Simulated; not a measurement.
**Run report: CH₆Ge, geometry relaxation**

The run: geometry relaxation of CH₆Ge. Method and program: RKS B3LYP-D4/def2-SVP.

The input holds or restrains some coordinates. It belongs to a series of runs on one base structure; here: pulled along the bonds that form and break, towards end B. Figures and captions count atoms from 1; the log counts them from 0 in places.

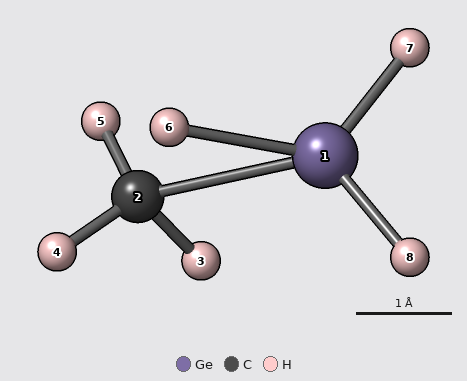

*The structure as given in the input (ball-and-stick view, seen at a tilt; atoms are numbered from 1 in the order of the input). Sticks mark near contacts.*

Bond lengths as drawn: C–Ge 2.16 Å, C–H 1.11 Å and Ge–H 1.55 to 1.75 Å.

### The input
```yaml
crystal:
  periodic: [false, false, false]
  atoms:
    - { symbol: Ge, position_ang: [0.0, 0.0, 0.0] }
    - { symbol: C, position_ang: [1.2381, 0.0, 1.7699] }
    - { symbol: H, position_ang: [0.2385, -0.3092, 2.1404] }
    - { symbol: H, position_ang: [2.0057, -0.7111, 2.1404] }
    - { symbol: H, position_ang: [1.4701, 1.0203, 2.1404] }
    - { symbol: H, position_ang: [1.7201, 0.0, 0.3225] }
    - { symbol: H, position_ang: [-0.73, 1.2648, -0.5162] }
    - { symbol: H, position_ang: [-0.73, -1.2648, -0.5162] }
basis:
  gaussian: { orbitals: def2-SVP }
hamiltonian:
  xc: b3lyp
  dispersion: d4
relax:
  f_tol: 0.15
  max_steps: 25
  restrain:
    - { distance: [1, 5], at: 1.11, k: 30.0 }
    - { distance: [0, 1], at: 3.16, k: 30.0 }
    - { distance: [0, 5], at: 2.75, k: 30.0 }
output:
  orbitals: {}
```

Machine: 1 thread of Arm Neoverse V1, 24 GiB of memory available, shared host.

Run as:
```bash
dft run input.yaml --threads 1 --pin off --max-ram 2048MiB --backend cpu --events-out ev --progress --plain --runs-dir out
```

### Log
```
The last accepted step is kept in [file] (removed where the run ends without a failure and the disk answers)
Engine: dft, aarch64-unknown-linux-gnu
Functional definition: B3LYP
  parameter a0 = 0.2
  parameter ax = 0.72
  parameter ac = 0.81
  exchange = (1 - a0 - ax)*slater_x + ax*b88_x + a0*exact_x
  correlation = (1 - ac)*vwn_rpa_c + ac*lyp_c
837 factors; integrals over basis functions are off by at most 3.2e-4 eV
mean field evaluation 1: about -57635.8061 eV, gradient 4.9e1 eV
mean field evaluation 2: about -57624.9455 eV, gradient 7.3e1 eV
mean field evaluation 4: about -57641.8365 eV, gradient 5.1e0 eV
mean field evaluation 8: about -57641.9528 eV, gradient 1.2e-1 eV
mean field evaluation 16: about -57641.9528 eV, gradient 8.4e-6 eV
mean field -57641.95284485 eV, -2118.3026959291 hartree, gradient 8.4e-6 eV, S^2 0.000000; 0 other end points of the search recorded, 0 dependent functions left out
the calculation of the forces begins
reference -57641.95307607 eV, -2118.3027044266 hartree; 22, 22 occupied and 54, 54 virtual orbitals, 837 factors
relax step   1: F+E_penalty+E_count = -57642.11533164 eV  Δ(F+E_penalty+E_count) = +0.000e0 eV  max|allowed force component| = 2.521e0 eV/Å  E_restraint = 32.58916054 eV  max|allowed force component, restraints' pulls added| = 4.464e1 eV/Å  Δτ_max = 0.0000 Å  (26 SCF iters, accepted)
  distance C 1 - H 5 = 1.5255 Å
  distance Ge 0 - C 1 = 2.1600 Å
  distance Ge 0 - H 5 = 1.7501 Å
these checks for a lower state are left out or cut short: starts, cluster_reference, orbital_swaps, neighbouring_geometries, increment
837 factors; integrals over basis functions are off by at most 3.6e-4 eV
mean field -57641.33669431 eV, -2118.2800528148 hartree, gradient 6.2e-5 eV, S^2 0.000000; 0 other end points of the search recorded, 0 dependent functions left out
[... from here on the field's lines of each further geometry are left out, up to the last ...]
relax step   2: F+E_penalty+E_count = -57641.51847922 eV  Δ(F+E_penalty+E_count) = +5.969e-1 eV  max|allowed force component| = 3.222e0 eV/Å  E_restraint = 18.59464681 eV  max|allowed force component, restraints' pulls added| = 3.130e1 eV/Å  Δτ_max = 0.1949 Å  (32 SCF iters, accepted)
relax step   3: F+E_penalty+E_count = -57641.00989190 eV  Δ(F+E_penalty+E_count) = +5.086e-1 eV  max|allowed force component| = 3.425e0 eV/Å  E_restraint = 8.22507734 eV  max|allowed force component, restraints' pulls added| = 1.898e1 eV/Å  Δτ_max = 0.1949 Å  (36 SCF iters, accepted)
relax step   4: F+E_penalty+E_count = -57641.41539399 eV  Δ(F+E_penalty+E_count) = -4.055e-1 eV  max|allowed force component| = 3.787e0 eV/Å  E_restraint = 1.98527843 eV  max|allowed force component, restraints' pulls added| = 1.009e1 eV/Å  Δτ_max = 0.1947 Å  (35 SCF iters, accepted)
relax step   5: F+E_penalty+E_count = -57642.72746497 eV  Δ(F+E_penalty+E_count) = -1.312e0 eV  max|allowed force component| = 4.168e0 eV/Å  E_restraint = 0.13898180 eV  max|allowed force component, restraints' pulls added| = 5.118e0 eV/Å  Δτ_max = 0.1946 Å  (31 SCF iters, accepted)
relax step   6: F+E_penalty+E_count = -57644.10853905 eV  Δ(F+E_penalty+E_count) = -1.381e0 eV  max|allowed force component| = 2.883e0 eV/Å  E_restraint = 0.00173032 eV  max|allowed force component, restraints' pulls added| = 3.165e0 eV/Å  Δτ_max = 0.1950 Å  (27 SCF iters, accepted)
relax step   7: F+E_penalty+E_count = -57644.95356335 eV  Δ(F+E_penalty+E_count) = -8.450e-1 eV  max|allowed force component| = 9.384e-1 eV/Å  E_restraint = 0.06142177 eV  max|allowed force component, restraints' pulls added| = 2.052e0 eV/Å  Δτ_max = 0.1948 Å  (26 SCF iters, accepted)
relax step   8: F+E_penalty+E_count = -57645.32461200 eV  Δ(F+E_penalty+E_count) = -3.710e-1 eV  max|allowed force component| = 4.334e-1 eV/Å  E_restraint = 0.02985595 eV  max|allowed force component, restraints' pulls added| = 1.434e0 eV/Å  Δτ_max = 0.1948 Å  (26 SCF iters, accepted)
relax step   9: F+E_penalty+E_count = -57645.37536340 eV  Δ(F+E_penalty+E_count) = -5.075e-2 eV  max|allowed force component| = 2.510e-1 eV/Å  E_restraint = 0.00059397 eV  max|allowed force component, restraints' pulls added| = 2.632e-1 eV/Å  Δτ_max = 0.1650 Å  (26 SCF iters, accepted)
the calculation of the forces begins
reference -57645.21719068 eV, -2118.4226584258 hartree; 22, 22 occupied and 54, 54 virtual orbitals, 837 factors
relax step  10: F+E_penalty+E_count = -57645.37933238 eV  Δ(F+E_penalty+E_count) = -3.969e-3 eV  max|allowed force component| = 1.144e-1 eV/Å  E_restraint = 0.00028937 eV  max|allowed force component, restraints' pulls added| = 2.350e-2 eV/Å  Δτ_max = 0.0293 Å  (24 SCF iters, accepted)
  distance C 1 - H 5 = 1.1058 Å
  distance Ge 0 - C 1 = 3.1590 Å
  distance Ge 0 - H 5 = 2.7493 Å
```

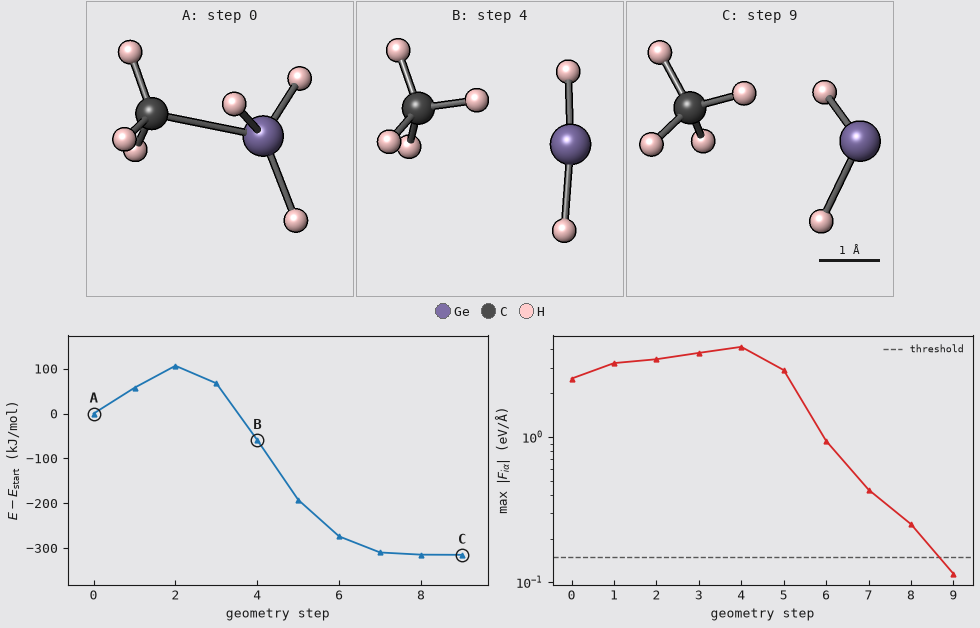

*Frames of the restrained relaxation (ball-and-stick view, seen at a tilt) above the curves, on which the letters mark them (the first geometry is step 0 here and step 1 in the log).*

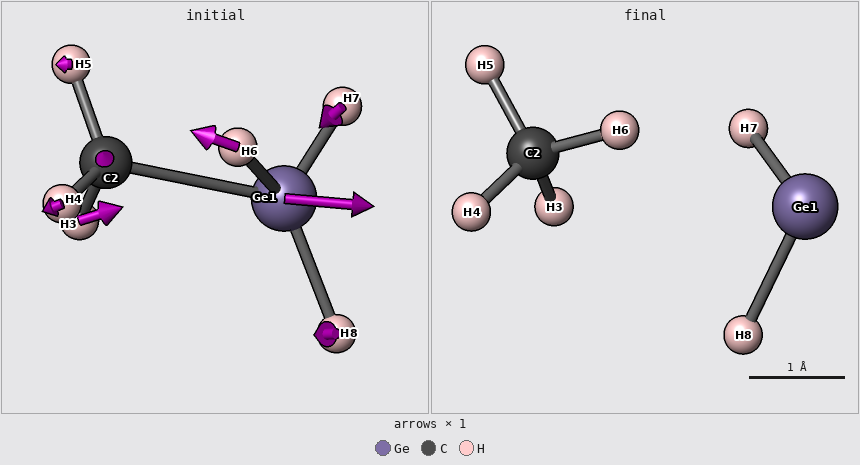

*Before (left) and after (right) the restrained relaxation, at one scale (ball-and-stick view, seen at a tilt). The pink arrows give the displacements, at true length.*

Over 9 geometry steps the energy falls by 314.9 kJ/mol. The largest force component goes from 2.5 to 0.11 eV/Å. The largest move after the best rigid fit is that of Ge1, 0.97 Å. By element the largest moves are Ge 0.97 Å, H 0.56 Å, C 0.22 Å. Distances before and after: Ge1–H6 1.750 → 2.749 Å, Ge1–C2 2.160 → 3.159 Å, C2–H6 1.526 → 1.106 Å, Ge1–H7 1.549 → 1.603 Å. New bonds form: C2–H6 (1.53 → 1.11 Å). Bonds break: Ge1–C2 (2.16 → 3.16 Å), Ge1–H6 (1.75 → 2.75 Å). Among the angles that change: H7–Ge1–H8 109.5° → 90.9°. (Atoms are counted from 1 in the order of the input.)

```
837 factors; integrals over basis functions are off by at most 7.5e-4 eV
mean field -57645.21695445 eV, -2118.4226497445 hartree, gradient 4.4e-5 eV, S^2 0.000000; 1 other end points of the search recorded, 0 dependent functions left out
the calculation of the forces begins
reference -57645.21719068 eV, -2118.4226584257 hartree; 22, 22 occupied and 54, 54 virtual orbitals, 837 factors
Total energy: -57645.37956861 eV, -2118.4286257047 hartree
Atom 0 at    -0.153542    -0.052330    -0.941586 Å, force     0.026357    -0.005240     0.036696 eV/Å
Atom 1 at     1.474456     0.026404     1.764451 Å, force     0.032004     0.000260    -0.114431 eV/Å
Atom 2 at     0.401872    -0.208353     1.659664 Å, force    -0.002163     0.004308    -0.013643 eV/Å
Atom 3 at     1.948475    -0.780019     2.341131 Å, force     0.004325     0.000832    -0.007353 eV/Å
Atom 4 at     1.574435     0.985329     2.290617 Å, force     0.002402     0.000357    -0.002811 eV/Å
Atom 5 at     1.981000     0.100735     0.784319 Å, force    -0.073338    -0.006326     0.095337 eV/Å
Atom 6 at    -0.983623     1.106592    -0.208448 Å, force     0.003220     0.000569     0.002614 eV/Å
Atom 7 at    -1.030572    -1.178357    -0.208947 Å, force     0.007193     0.005240     0.003591 eV/Å
Dipole moment:     0.102227     0.004983     0.104237 e Å
```

### Trajectory as extended XYZ (Å, eV, eV/Å), 10 frames, from step=1 to step=10
```
8
Properties=species:S:1:pos:R:3:forces:R:3 step=1 energy=-57642.11533
Ge    0.0000    0.0000    0.0000    2.0443   0.1033  -2.0973
C     1.2381    0.0000    1.7699   -2.0567   0.2697   2.5209
H     0.2385   -0.3092    2.1404    1.0377   0.0510   1.4939
H     2.0057   -0.7111    2.1404   -0.2594  -0.0406  -0.9771
H     1.4701    1.0203    2.1404   -0.2940  -0.3116  -0.3571
H     1.7201    0.0000    0.3225   -1.5263  -0.0723  -2.0647
H    -0.7300    1.2648   -0.5162    0.5739   0.0183   0.7171
H    -0.7300   -1.2648   -0.5162    0.4805  -0.0177   0.7643
8
Properties=species:S:1:pos:R:3:forces:R:3 step=2 energy=-57641.51848
Ge   -0.1550    0.0004   -0.1183    3.2216  -0.0506  -0.4799
C     1.2947    0.0012    1.8096   -2.5516   0.4468  -0.1289
H     0.2512   -0.3074    2.1466    1.4242   0.2067   0.1849
H     2.0126   -0.7169    2.1398    0.7425  -0.7954  -0.0235
H     1.4718    1.0230    2.1414    0.1161   0.1857  -0.0053
H     1.8039   -0.0004    0.3952   -2.4742  -0.0228  -0.1581
H    -0.7331    1.2731   -0.5167   -0.1997   1.4231   0.2956
H    -0.7336   -1.2730   -0.5164   -0.2789  -1.3935   0.3152
8
Properties=species:S:1:pos:R:3:forces:R:3 step=3 energy=-57641.00989
Ge   -0.3045   -0.0006   -0.2433    3.4250  -0.1133  -0.6584
C     1.3678    0.0047    1.8262   -2.6063   0.8183  -2.7388
H     0.2679   -0.3039    2.1376    1.7350   0.3183  -1.0080
H     2.0250   -0.7269    2.1452    1.6329  -1.6177   1.1924
H     1.4762    1.0267    2.1429    0.5062   0.5338   0.4191
H     1.8610   -0.0001    0.5070   -2.6543   0.0673   2.0232
H    -0.7399    1.2929   -0.5172   -0.9833   2.8001   0.4069
H    -0.7410   -1.2928   -0.5171   -1.0552  -2.8067   0.3638
8
Properties=species:S:1:pos:R:3:forces:R:3 step=4 energy=-57641.41539
Ge   -0.4291   -0.0030   -0.3928    3.7866   0.0092  -1.4521
C     1.4410    0.0137    1.8127   -2.5616   0.4259  -3.3135
H     0.2933   -0.2981    2.1110    2.1011   0.3850  -1.4787
H     2.0484   -0.7488    2.1682    1.4469  -1.3692   1.7864
H     1.4860    1.0345    2.1504    0.7332   0.4853   0.6581
H     1.8939    0.0025    0.6501   -2.1853   0.1813   2.3081
H    -0.7594    1.3369   -0.5086   -1.6305   2.9235   0.7793
H    -0.7616   -1.3377   -0.5098   -1.6904  -3.0410   0.7125
8
Properties=species:S:1:pos:R:3:forces:R:3 step=5 energy=-57642.72747
Ge   -0.4557   -0.0033   -0.5857    4.1679  -0.0543  -2.5249
C     1.4756    0.0177    1.8014   -2.1712  -0.3015  -0.5864
H     0.3480   -0.2881    2.0671    1.8364   0.2851  -1.3876
H     2.0717   -0.7743    2.2169    0.6058  -0.1436   1.2998
H     1.5037    1.0431    2.1678    0.7678   0.0739   0.5736
H     1.9007    0.0101    0.7644   -1.2666   0.1422   0.0514
H    -0.8140    1.4128   -0.4736   -1.9628   1.1798   1.3048
H    -0.8175   -1.4180   -0.4771   -1.9772  -1.1816   1.2694
8
Properties=species:S:1:pos:R:3:forces:R:3 step=6 energy=-57644.10854
Ge   -0.3742   -0.0048   -0.7628    2.8834   0.0051  -2.1736
C     1.4680    0.0118    1.8162   -0.7528  -0.1330  -0.1948
H     0.3952   -0.2835    2.0233    0.6859  -0.0029  -0.9362
H     2.0828   -0.7710    2.2604    0.2797   0.2043   0.9249
H     1.5265    1.0405    2.1898    0.6028  -0.1161   0.4510
H     1.8977    0.0126    0.7951   -0.9798   0.0775  -0.3280
H    -0.8897    1.4285   -0.4182   -1.3465  -0.1649   1.1327
H    -0.8937   -1.4343   -0.4226   -1.3726   0.1301   1.1240
8
Properties=species:S:1:pos:R:3:forces:R:3 step=7 energy=-57644.95356
Ge   -0.2553   -0.0048   -0.9171    0.7028  -0.0121  -0.5060
C     1.4576    0.0076    1.8119    0.5299   0.0163   0.0462
H     0.4104   -0.2884    1.9621   -0.1146  -0.1551  -0.6331
H     2.0839   -0.7520    2.3063   -0.0338   0.3163   0.5152
H     1.5488    1.0295    2.2100    0.3179  -0.1915   0.2538
H     1.9111    0.0151    0.8013   -0.8140   0.0332  -0.2851
H    -0.9689    1.3705   -0.3444   -0.2890  -0.9384   0.3096
H    -0.9750   -1.3776   -0.3490   -0.2991   0.9314   0.2992
8
Properties=species:S:1:pos:R:3:forces:R:3 step=8 energy=-57645.32461
Ge   -0.1745   -0.0105   -0.9464   -0.0306  -0.0058   0.0486
C     1.4832    0.0095    1.7888   -0.0641  -0.1846   0.3304
H     0.4081   -0.2865    1.8027    0.4334   0.0459  -0.3183
H     2.0505   -0.7363    2.3775   -0.1854   0.2211   0.0644
H     1.5587    1.0129    2.2334    0.0927  -0.0844   0.0578
H     1.9744    0.0281    0.8029   -0.3502   0.0183  -0.2035
H    -1.0379    1.1988   -0.2835    0.0584  -0.3750   0.0144
H    -1.0501   -1.2158   -0.2943    0.0458   0.3644   0.0062
8
Properties=species:S:1:pos:R:3:forces:R:3 step=9 energy=-57645.37536
Ge   -0.1551   -0.0404   -0.9297    0.1819  -0.0697  -0.1230
C     1.4787    0.0231    1.7692   -0.1127  -0.0215  -0.2510
H     0.4068   -0.2331    1.6466    0.1610   0.0496   0.0939
H     1.9629   -0.7651    2.3618   -0.0267  -0.0104   0.0104
H     1.5636    0.9958    2.2729   -0.0314  -0.0251   0.0009
H     1.9867    0.0819    0.7888   -0.0295   0.0091   0.1110
H    -0.9908    1.1000   -0.2075   -0.0928   0.1631   0.0996
H    -1.0402   -1.1622   -0.2209   -0.0499  -0.0952   0.0582
8
Properties=species:S:1:pos:R:3:forces:R:3 step=10 energy=-57645.37933
Ge   -0.1535   -0.0523   -0.9416    0.0264  -0.0052   0.0367
C     1.4745    0.0264    1.7645    0.0320   0.0003  -0.1144
H     0.4019   -0.2084    1.6597   -0.0022   0.0043  -0.0136
H     1.9485   -0.7800    2.3411    0.0043   0.0008  -0.0074
H     1.5744    0.9853    2.2906    0.0024   0.0004  -0.0028
H     1.9810    0.1007    0.7843   -0.0733  -0.0063   0.0953
H    -0.9836    1.1066   -0.2084    0.0032   0.0006   0.0026
H    -1.0306   -1.1784   -0.2089    0.0072   0.0052   0.0036
```

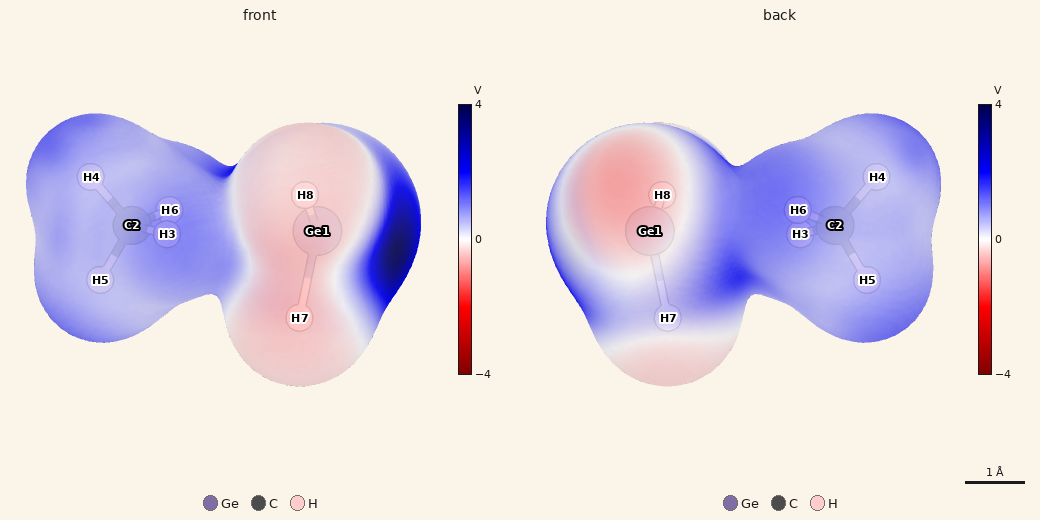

*The electrostatic potential painted on the density surface at 0.004 e/bohr³, seen at a tilt and from behind; red is negative and blue positive.*

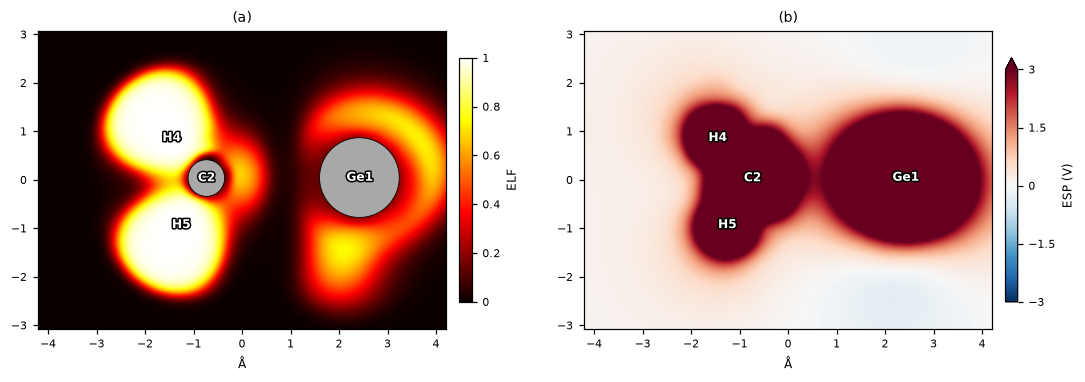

*(a) electron localisation function; (b) molecular electrostatic potential on the plane of atoms H4, C2 and H5. Grey discs, where drawn, cover atomic cores.*

The section cuts through Ge, C and H sites. C2···Ge1 (3.16 Å): the ELF is only about 0.05 between them. C–H (1.10 Å): the ELF climbs to about 1 towards the hydrogen, as it does in any bond to H; a covalent bond by its length.

### Results in brief

- outcome: converged under the restraints of the input
- total energy: −57645.3796 eV
- mean-field energy: −57645.2172 eV
- largest force (length of the vector) at the end, held atoms and coordinates included: 0.120 eV/Å
- wall time: 26 s
- peak memory: 0.17 GiB
